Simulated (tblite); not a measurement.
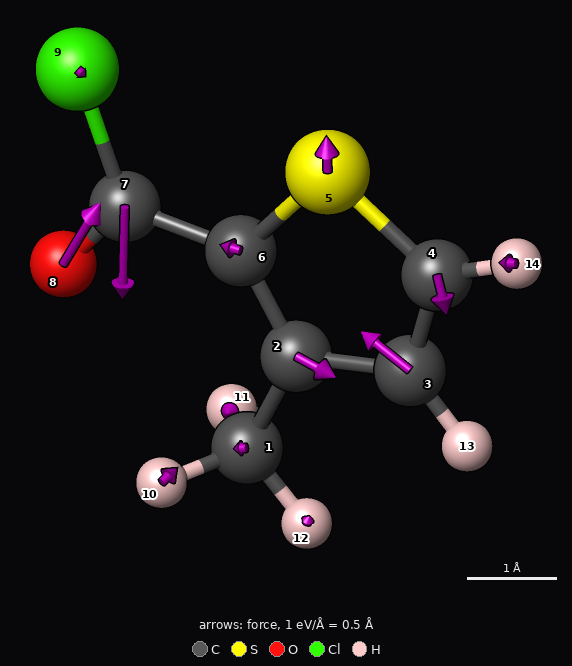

Starting geometry of C₆H₅ClOS with the computed forces as purple arrows. Style: ball-and-stick. Shown at a tilt.

Level of theory: GFN2-xTB geometry optimisation, gas phase in tblite 0.8.0. 

What follows when this structure is relaxed?

Answer. It isn't relaxed: the largest force vector, on C7, is 2.47 eV/Å. The final displacements follow the starting forces only in part (cosine between the two patterns 0.49). After 21 geometry steps the energy has fallen by 4.39 kcal/mol. The largest move after the best rigid fit is that of Cl9, 0.12 Å. Largest moves by element: Cl 0.12 Å, C 0.10 Å, H 0.05 Å, S 0.04 Å, O 0.02 Å. Among the contacts that change: S5–Cl9 3.186 → 3.036 Å, C2–C3 1.450 → 1.407 Å, C6–C7 1.470 → 1.430 Å, C7–Cl9 1.752 → 1.788 Å. Bond angles that change, for instance: C6–C7–O8 121.1° → 128.3°, C6–C7–Cl9 117.5° → 112.2°, C4–S5–C6 93.3° → 90.6°.

Timing: the GFN2-xTB geometry optimisation behind this (14 atoms in its input) took 0.3 s (wall time) on one thread of Arm Neoverse N1, with a peak memory of 0.18 GiB. The host was shared with other jobs.
